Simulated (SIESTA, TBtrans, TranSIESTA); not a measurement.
# Transport through two Pd(111) faces with their outer planes 4.3 Å apart, part 3 of 5

Wanted: T(E) and the current-voltage curve of two Pd(111) faces with their outer planes 4.3 Å apart. The current runs along the third cell vector; the first and last atoms are layers of the leads.

SIESTA 5.4.2, TranSIESTA 5.4.2 and TBtrans 5.4.2; PBE, numerical atomic orbitals (SZP), PseudoDojo norm-conserving files converted to PSML; Green functions with half-infinite leads (the session's first sound run).

So far, conductance (G₀): step 4 (transmission at zero bias, case first run) 0.134. Also open channels of the lead: step 4 1.37.

In doubt: a PseudoDojo file used here is known to give poor structures and forces, which bears on pressures, cells, forces and phonons.

## Step 5: Self-consistent junction under bias, bias 0.1 V

This step: PBE, numerical atomic orbitals (SZP), PseudoDojo norm-conserving files converted to PSML; open system by non-equilibrium Green functions (TranSIESTA 5.4.2).

The lower lead's level is set to +0.05 eV and the upper one's to -0.05 eV. The run starts from the density of the voltage before, since a large jump in bias often fails to converge.

DEV.fdf

```
SystemLabel DEV
NumberOfAtoms 12
NumberOfSpecies 1
%block ChemicalSpeciesLabel
  1 46 Pd
%endblock ChemicalSpeciesLabel
LatticeConstant 1.0 Ang
%block LatticeVectors
  2.786001 0.000000 0.000000
  1.393000 2.412747 0.000000
  0.000000 0.000000 29.322361
%endblock LatticeVectors
AtomicCoordinatesFormat Ang
%block AtomicCoordinatesAndAtomicSpecies
  0.000000 0.000000 1.137380 1
  1.393000 0.804249 3.412140 1
  2.786001 1.608498 5.686900 1
  0.000000 0.000000 7.961660 1
  1.393000 0.804249 10.236420 1
  2.786001 1.608498 12.511180 1
  0.000000 0.000000 16.811180 1
  1.393000 0.804249 19.085940 1
  2.786001 1.608498 21.360700 1
  0.000000 0.000000 23.635461 1
  1.393000 0.804249 25.910221 1
  2.786001 1.608498 28.184981 1
%endblock AtomicCoordinatesAndAtomicSpecies
XC.Functional GGA
XC.Authors PBE
PAO.BasisSize SZP
PAO.EnergyShift 0.01 Ry
PAO.SplitNorm 0.15
Mesh.Cutoff 300 Ry
ElectronicTemperature 300 K
Spin non-polarized
MaxSCFIterations 120
SCF.MustConverge true
SCF.DM.Tolerance 0.002
SCF.H.Tolerance 0.03 eV
TS.SCF.DM.Tolerance 0.0001
TS.SCF.H.Tolerance 3.675e-04 Ry
SCF.Mixer.Method Pulay
SCF.Mixer.Weight 0.05
SCF.Mixer.History 4
WriteMullikenPop 1
%block kgrid.MonkhorstPack
  10 0 0 0.0
  0 10 0 0.0
  0 0 2 0.0
%endblock kgrid.MonkhorstPack
%block TS.Elecs
  Left
  Right
%endblock TS.Elecs
%block TS.Elec.Left
  HS ELEC.TSHS
  DM-init bulk
  chemical-potential Left
  semi-inf-direction -A3
  electrode-position 1
  bulk true
  Eta 0.0001 eV
  Out-of-core true
  tbt.Out-of-core false
%endblock TS.Elec.Left
%block TS.Elec.Right
  HS ELEC.TSHS
  DM-init bulk
  chemical-potential Right
  semi-inf-direction +A3
  electrode-position end -1
  bulk true
  Eta 0.0001 eV
  Out-of-core true
  tbt.Out-of-core false
%endblock TS.Elec.Right
%block TS.ChemPots
  Left
  Right
%endblock TS.ChemPots
%block TS.ChemPot.Left
  mu V/2
  contour.eq
    begin
      C-Left
      T-Left
    end
%endblock TS.ChemPot.Left
%block TS.Contour.C-Left
  part circle
  from -110.0 eV + V/2 to -10 kT + V/2
  points 40
  method g-legendre
%endblock TS.Contour.C-Left
%block TS.Contour.T-Left
  part tail
  from prev to inf
  points 10
  method g-fermi
%endblock TS.Contour.T-Left
%block TS.ChemPot.Right
  mu -V/2
  contour.eq
    begin
      C-Right
      T-Right
    end
%endblock TS.ChemPot.Right
%block TS.Contour.C-Right
  part circle
  from -110.0 eV - V/2 to -10 kT - V/2
  points 40
  method g-legendre
%endblock TS.Contour.C-Right
%block TS.Contour.T-Right
  part tail
  from prev to inf
  points 10
  method g-fermi
%endblock TS.Contour.T-Right
TS.Elecs.Neglect.Principal true
TS.Contours.Eq.Pole 2.5 eV
%block TS.Contours.nEq
  neq
%endblock TS.Contours.nEq
%block TS.Contour.nEq.neq
  part line
  from -|V|/2 - 5 kT to |V|/2 + 5 kT
  delta 0.02 eV
  method mid-rule
%endblock TS.Contour.nEq.neq
Diag.ParallelOverK true
SaveElectrostaticPotential true
DM.UseSaveDM true
SolutionMethod transiesta
TS.Voltage 0.1 eV
TS.SCF.dQ.Converge false
TS.Contours.nEq.Eta 0.005 eV
```

Command:

```console
$ OMP_NUM_THREADS=1 mpirun -n 4 siesta DEV.fdf > main.scf0.1.out
```

The program printed:

```text
[set-up: chosen lines alone; mixer, timer, moment and ruler lines and repeats of a warning are left out throughout]
                           *  WELCOME TO SIESTA  *
reinit: Reading from file DEV.fdf
reinit: System Label: DEV
Semicore shell(s) with  8 electrons included in the valence for Pd
# WARNING: This information might be incomplete!
siesta: System type = bulk
initatomlists: Number of atoms, orbitals, and projectors:     12   156   216
redata: Spin configuration                          = none
redata: Mesh Cutoff                                 =   300.0000 Ry
redata: Max. number of SCF Iter                     =      120
Total number of electrons:   216.000000
siesta: k-grid: Number of k-points = 116
Electrode: Left has very few k-points in the semi-infinite direction, at least 20 is recommended.
ts: Voltage                                         =    0.1000 Volts
ts: Electronic temperature                          =  300.000000 K
ts: Solution method                                 =    BTD
ts:           >> Electrodes <<
ts: >> Left
ts:   Semi-infinite direction for electrode         = negative wrt. E3
ts:   Chemical shift                                =    0.050000 eV
ts:   Electronic temperature                        =  300.000000 K
ts:   Bulk H, S in electrode region                 =    T
ts: >> Right
ts:   Semi-infinite direction for electrode         = positive wrt. E3
ts:   Chemical shift                                =   -0.050000 eV
ts:   Electronic temperature                        =  300.000000 K
ts:   Bulk H, S in electrode region                 =    T
ts:            >> Residual contour <<
ts:    Number of poles                              =   16
ts:    Number of poles                              =   16
ts:          >> Equilibrium contour <<
ts:         >> non-Equilibrium contour <<
 Left principal cell is perfect!
 Right principal cell is perfect!
Attempting to read DM, EDM from TSDE file... Succeeded...
                     *  WELCOME TO TRANSIESTA  *
InitMesh: MESH = 30 x 30 x 320 = 288000
InitMesh: Mesh cutoff (required, used) =   300.000   329.158 Ry
[...]
transiesta: Charge distribution, target =    216.00000
Total charge                  [Q]  :    215.99978
Device                        [D]  :    107.73508
Left                          [E1] :    53.73661
Left                 / device [C1] :     0.26405
Right                         [E2] :    53.73661
Right                / device [C2] :     0.26404
Other                         [O]  :      0.26339
Excess charge                [dQ]  : -2.17233E-04
ts-q:         D        E1        C1        E2        C2         dQ
ts-q:   107.648    53.737     0.281    53.737     0.243 -0.914E-01
[...]
iscf     Eharris(eV)        E_KS(eV)     FreeEng(eV)     dDmax    Ef(eV) dHmax(eV)
ts-scf:    1   -51769.109417   -51778.944274   -51778.944274  0.037468 -6.401259 21.107922
ts-q:   158.765    53.737  -107.779    53.737     0.459 -0.568E+02
ts-scf:    2   247624.410562    42512.104239    42512.104239 26.205345 -6.401259**********
ts-q:   109.329    53.737     0.455    53.737     0.380  0.190E+01
ts-scf:    3   -52389.809720   -51777.212514   -51777.212514 26.109277 -6.401259 73.729266
ts-q:   106.853    53.737     0.421    53.737     0.251 -0.739E+00
ts-scf:    4   -51599.074311   -51740.450893   -51740.450893  0.145366 -6.401259 91.650212
ts-q:   108.237    53.737     0.363    53.737     0.242  0.579E+00
ts-scf:    5   -51776.134121   -51785.875027   -51785.875027  0.168566 -6.401259 29.446230
ts-q:   105.896    53.737     0.123    53.737     0.376 -0.187E+01
ts-scf:    6   -51222.801554   -51648.437582   -51648.437582  0.405258 -6.401259163.009804
ts-q:   107.585    53.737     0.188    53.737     0.302 -0.189E+00
ts-scf:    7   -51821.892995   -51778.198426   -51778.198426  0.331400 -6.401259 20.206512
ts-q:   107.865    53.737     0.282    53.737     0.265  0.148E+00
ts-scf:    8   -51787.169512   -51785.168397   -51785.168397  0.054597 -6.401259  5.117094
ts-q:   107.546    53.737     0.237    53.737     0.237 -0.244E+00
ts-scf:    9   -51775.390860   -51781.311972   -51781.311972  0.020253 -6.401259  7.021529
ts-q:   107.734    53.737     0.258    53.737     0.278  0.632E-02
ts-scf:   10   -51786.847814   -51784.149761   -51784.149761  0.017389 -6.401259  2.561657
ts-q:   107.729    53.737     0.267    53.737     0.261 -0.588E-02
ts-scf:   11   -51783.730997   -51783.979308   -51783.979308  0.011984 -6.401259  0.952233
ts-q:   107.743    53.737     0.259    53.737     0.273  0.110E-01
[... further lines left out ...]
ts-q:   107.735    53.737     0.264    53.737     0.264 -0.465E-03
ts-scf:   47   -51784.034800   -51784.030912   -51784.030912  0.000157 -6.401259  0.018284
ts-q:   107.735    53.737     0.264    53.737     0.264 -0.533E-03
ts-scf:   48   -51784.023979   -51784.027472   -51784.027472  0.000215 -6.401259  0.029868
ts-q:   107.736    53.737     0.264    53.737     0.264 -0.694E-04
ts-scf:   49   -51784.034126   -51784.030715   -51784.030715  0.000280 -6.401259  0.059623
ts-q:   107.735    53.737     0.264    53.737     0.264  0.249E-04
ts-scf:   50   -51784.042071   -51784.036377   -51784.036377  0.000182 -6.401259  0.015905
ts-q:   107.735    53.737     0.264    53.737     0.264 -0.451E-03
ts-scf:   51   -51784.031210   -51784.033917   -51784.033917  0.000068 -6.401259  0.032770
ts-q:   107.735    53.737     0.264    53.737     0.264 -0.824E-03
ts-scf:   52   -51784.021158   -51784.027625   -51784.027625  0.000181 -6.401259  0.014453
ts-q:   107.735    53.737     0.264    53.737     0.264 -0.206E-03
ts-scf:   53   -51784.040265   -51784.033808   -51784.033808  0.000106 -6.401259  0.030585
ts-q:   107.737    53.737     0.264    53.737     0.264  0.135E-02
ts-scf:   54   -51784.056268   -51784.044753   -51784.044753  0.000169 -6.401259  0.101525
ts-q:   107.735    53.737     0.264    53.737     0.264 -0.175E-03
ts-scf:   55   -51784.028150   -51784.036812   -51784.036812  0.000154 -6.401259  0.010421
ts-q:   107.735    53.737     0.264    53.737     0.264 -0.810E-03
ts-scf:   56   -51784.025746   -51784.031435   -51784.031435  0.000157 -6.401259  0.030791
ts-q:   107.735    53.737     0.264    53.737     0.264 -0.267E-03
ts-scf:   57   -51784.039897   -51784.035548   -51784.035548  0.000153 -6.401259  0.012713
ts-q:   107.735    53.737     0.264    53.737     0.264 -0.237E-03
ts-scf:   58   -51784.037956   -51784.036745   -51784.036745  0.000025 -6.401259  0.004753
SCF Convergence by DM+H criterion
max |DM_out - DM_in|         :     0.0000253338
max |H_out - H_in|      (eV) :     0.0047525933
     Q(TS) - Q(dev)          :    -0.0002368901
SCF cycle converged after 58 iterations
[...]
siesta: E_KS(eV) =           -44225.0556
[...]
Max    0.188717    constrained
[...]
Max    0.188717    constrained
[...]
transiesta: Charge distribution, target =    216.00000
Total charge                  [Q]  :    215.99976
Device                        [D]  :    107.73518
Left                          [E1] :    53.73661
Left                 / device [C1] :     0.26404
Right                         [E2] :    53.73661
Right                / device [C2] :     0.26394
Other                         [O]  :      0.26339
Excess charge                [dQ]  : -2.36890E-04
[...]
siesta: Final energy (eV):
siesta:  Band Struct. =   -7267.539155
siesta:       Kinetic =   14715.650318
siesta:       Hartree =   16090.326949
siesta:         Edftu =       0.000000
siesta:       Eso     =       0.000000
siesta:    Ext. field =       0.000000
siesta:         Exch. =   -6493.171469
siesta:         Corr. =    -390.604285
siesta:     Bulk bias =       0.000000
siesta:   Exch.-corr. =   -6883.775754
siesta:  Ion-electron =  -48479.880006
siesta:       Ion-ion =  -19667.377120
siesta:       Ekinion =       0.000000
siesta: D3 dispersion =       0.000000
siesta:         Total =  -44225.055612
ts:         E-dN  =       0.019202
ts:     Band Stru =   -3624.860392
ts:       Kinetic =    7361.887040
ts:      Ion-elec =  -48685.097860
ts:         Total =  -51784.036745
siesta:         Fermi =      -6.401259
siesta: Atomic forces (eV/Ang):
siesta:      1   -0.000000   -0.000002    0.007097
siesta:      2   -0.000120   -0.000569   -0.006629
siesta:      3   -0.000117   -0.000004    0.085633
siesta:      4   -0.000056    0.000163    0.007840
siesta:      5    0.000060   -0.000129   -0.050262
siesta:      6   -0.000164   -0.000654   -0.188717
siesta:      7    0.000106    0.000720    0.188201
siesta:      8    0.000168    0.000042    0.051717
siesta:      9   -0.000227   -0.000473   -0.026197
siesta:     10    0.000224    0.000327   -0.085809
siesta:     11    0.000127    0.000578    0.007677
siesta:     12   -0.000000    0.000002   -0.002081
siesta: ----------------------------------------
siesta:    Tot    0.000001   -0.000000   -0.011530
[...]
WARNING: BASIS_ENTHALPY and BASIS_HARRIS_ENTHALPY files are deprecated. They will be removed in future releases.
[...]
Mulliken Atomic Populations:
Atom #   charge [q] valence [e]  Species
     1    -0.000000   18.000000  Pd
     2    -0.000027   18.000027  Pd
     3    -0.000298   18.000298  Pd
     4    -0.000597   18.000597  Pd
     5    -0.002724   18.002724  Pd
     6     0.002159   17.997841  Pd
     7     0.004909   17.995091  Pd
     8    -0.002111   18.002111  Pd
     9    -0.000800   18.000800  Pd
    10    -0.000228   18.000228  Pd
    11    -0.000047   18.000047  Pd
    12     0.000000   18.000000  Pd
--------------------
 Total     0.000237
[...]
Job completed
Job completed
```

Run time: 3.5 min. Hardware: 4 MPI ranks of Arm Neoverse V1, shared host; peak memory 0.8 GiB.

Numbers from this step:

* excess charge of the open region: -2.37e-4 e

Electrostatic, planar mean. The potential energy less that at 0 V, bias 0.1 V by z:

```
z (Å)  potential energy less that at 0 V, bias 0.1 V (eV)
    0                                              0.0500
    2                                              0.0487
    4                                              0.0474
    6                                              0.0469
    8                                              0.0482
   10                                              0.0488
   12                                              0.0483
   14                                              0.0297
   16                                             -0.0426
   18                                             -0.0425
   20                                             -0.0437
   22                                             -0.0458
   24                                             -0.0474
   26                                             -0.0484
   28                                             -0.0495
```

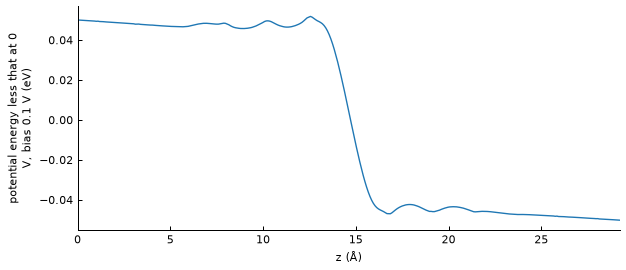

Potential energy less that at 0 V, bias 0.1 V against z.

The open region is not held to a fixed charge; it ends 2.4e-4 electron under neutrality, which is small. Between means over 1.5 Å inside either lead (below z = 12.5 and above 16.8 Å) the potential energy changes by 91.6 % of the bias.

## Step 6: Transmission and current under bias, bias 0.1 V

This step: PBE, numerical atomic orbitals (SZP), PseudoDojo norm-conserving files converted to PSML; open system by non-equilibrium Green functions (TBtrans 5.4.2).

The transmission is formed anew from the Hamiltonian under bias, and the current is its integral weighted by the difference of the leads' Fermi functions.

TBT.fdf

```
TS.Voltage 0.1 eV
%block TBT.k
  18 0 0 0.0
  0 18 0 0.0
  0 0 1 0.0
%endblock TBT.k
%block TBT.Contour.line
  from -1.02 eV to 1.02 eV
  delta 0.04 eV
  method mid-rule
%endblock TBT.Contour.line
TBT.T.Bulk true
TBT.DOS.Gf true
TBT.T.Eig 0
TBT.Elecs.Eta 0.0001 eV
%include DEV.fdf
```

Command:

```console
$ OMP_NUM_THREADS=1 mpirun -n 4 tbtrans TBT.fdf > main.tbt0.1.out
```

The program printed:

```text
[set-up: chosen lines alone; mixer, timer, moment and ruler lines and repeats of a warning are left out throughout]
                           *  WELCOME TO TBtrans  *
reinit: Reading from file TBT.fdf
reinit: System Label: DEV
tbt: Number of transport k-points = 164
tbt: Electronic temperature (reference)             =  300.0000 K
tbt: Voltage                                        =    0.1000 Volts
tbt:           >> Electrodes <<
tbt: >> Left
tbt:   Chemical shift                               =    0.050000 eV
tbt:   Electronic temperature                       =  300.000000 K
tbt:   Electrode self-energy imaginary Eta          =  0.1000E-03 eV
tbt: >> Right
tbt:   Chemical shift                               =   -0.050000 eV
tbt:   Electronic temperature                       =  300.000000 K
tbt:   Electrode self-energy imaginary Eta          =  0.1000E-03 eV
ts:              >> TBtrans contour <<
 Left principal cell is perfect!
 Right principal cell is perfect!
Region (6): [A]-device
  [ 4 -- 9 ]
  [ 1 -- 3 ]
  [ 4 -- 6 ]
  [ 10 -- 12 ]
  [ 7 -- 9 ]
Region (4): [TRI] device region
tbt: [memory] sum of electrode and sparse: 2.813 MB
tbt: Estimated file size of DEV.TBT.nc: 5.082 MB
[...]
Currents (ensure entire Fermi function window):
Left -> Right, V [V] / I [A]: 0.100000     V / 0.495940E-06 A
Left -> Right, V [V] / P [W]: 0.100000     V / -.273874E-07 W
```

It took 20 s on 4 MPI ranks; peak memory 0.18 GiB.

Numbers from this step:

| Quantity | Value |
| --- | --- |
| transmission at the Fermi level | 0.1256 |
| current | 9.92e-7 A, both spins |

One spin; bias 0.1 V. Transmission against energy, zero at the mean Fermi level:

```
energy (eV)  transmission
     -1.000         0.152
     -0.800         0.174
     -0.720         0.209
     -0.600         0.208
     -0.400         0.175
     -0.200         0.185
     -0.120         0.166
      0.000         0.126
      0.200         0.103
      0.400         0.105
      0.600         0.110
      0.800         0.121
      1.000         0.132
```

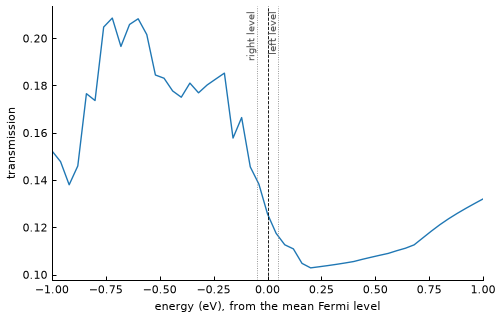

Transmission, plotted against energy.

The current is 0.992 μA for both spins, so I/V is 0.128 G0. TBtrans prints one spin, half of that. By hand: Landauer's sum over the window from -0.05 to 0.05 eV: T at five even points is 0.140, 0.134, 0.126, 0.120, 0.116, Simpson's rule gives a mean of 0.127, and I ≈ 77.48 µS × 0.127 × 0.1 V = 0.984 μA, with sharp Fermi edges.

## Step 7: The open system under bias, bias 0.2 V

This step: PBE, numerical atomic orbitals (SZP), PseudoDojo norm-conserving files converted to PSML; open system by non-equilibrium Green functions (TranSIESTA 5.4.2).

The bias moves on to 0.2 V from the last converged density.

Changes to DEV.fdf since step 5:

```diff
@@ -135,3 +135,3 @@
 SolutionMethod transiesta
-TS.Voltage 0.1 eV
+TS.Voltage 0.2 eV
 TS.SCF.dQ.Converge false
```

Command:

```console
$ OMP_NUM_THREADS=1 mpirun -n 4 siesta DEV.fdf > main.scf0.2.out
```

The program printed:

```text
[...]
initatomlists: Number of atoms, orbitals, and projectors:     12   156   216
siesta: k-grid: Number of k-points = 116
ts: Voltage                                         =    0.2000 Volts
Attempting to read DM, EDM from TSDE file... Succeeded...
InitMesh: MESH = 30 x 30 x 320 = 288000
[...]
iscf     Eharris(eV)        E_KS(eV)     FreeEng(eV)     dDmax    Ef(eV) dHmax(eV)
[...]
ts-scf:   62   -51784.032981   -51784.033882   -51784.033882  0.000054 -6.401259  0.007762
ts-q:   107.735    53.737     0.264    53.737     0.264 -0.686E-03
[...]
ts-scf:   64   -51784.041784   -51784.035516   -51784.035516  0.000090 -6.401259  0.024753
ts-q:   107.735    53.737     0.264    53.737     0.264 -0.375E-03
ts-scf:   65   -51784.030099   -51784.032820   -51784.032820  0.000074 -6.401259  0.004873
[...]
SCF Convergence by DM+H criterion
max |DM_out - DM_in|         :     0.0000742993
max |H_out - H_in|      (eV) :     0.0048734608
     Q(TS) - Q(dev)          :    -0.0003753510
SCF cycle converged after 65 iterations
Total charge                  [Q]  :    215.99962
Excess charge                [dQ]  : -3.75351E-04
siesta:         Total =  -44225.051688
siesta:         Fermi =      -6.401259
Job completed
```

Wall time 4.1 min (4 MPI ranks); peak memory 0.8 GiB.

Electrostatic, planar mean. The potential energy less that at 0 V, bias 0.2 V by z:

```
z (Å)  potential energy less that at 0 V, bias 0.2 V (eV)
    0                                               0.100
    2                                              0.1000
    4                                              0.0993
    6                                              0.0984
    8                                              0.0973
   10                                              0.0948
   12                                              0.0930
   14                                              0.0547
   16                                             -0.0855
   18                                             -0.0900
   20                                             -0.0961
   22                                              -0.103
   24                                              -0.103
   26                                              -0.102
   28                                              -0.101
```

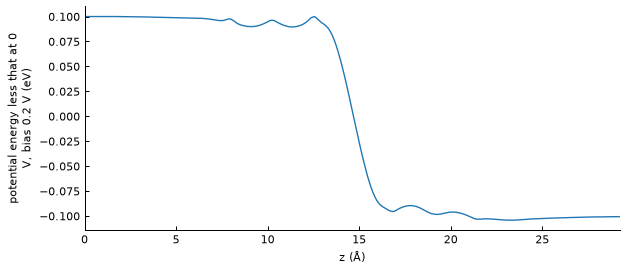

Potential energy less that at 0 V, bias 0.2 V against z.

The open region is not held to a fixed charge; it ends 3.8e-4 electron under neutrality, which is small. Between means over 1.5 Å inside either lead (below z = 12.5 and above 16.8 Å) the potential energy changes by 91.8 % of the bias.

[end of part 3 of 5]

[Logs are printed without paths, hosts, clocks, repeated set-up lines and the standing remarks that a program may print on its own settings, such as how far it seeks lower states.]

[Hosts, paths, dates, database ids (printed as entryN), source tags and the programs' standing remarks are cut or masked in the printed files.]

[The hand estimate by Mott's formula is printed only where it lies within 25 % of the full integral.]
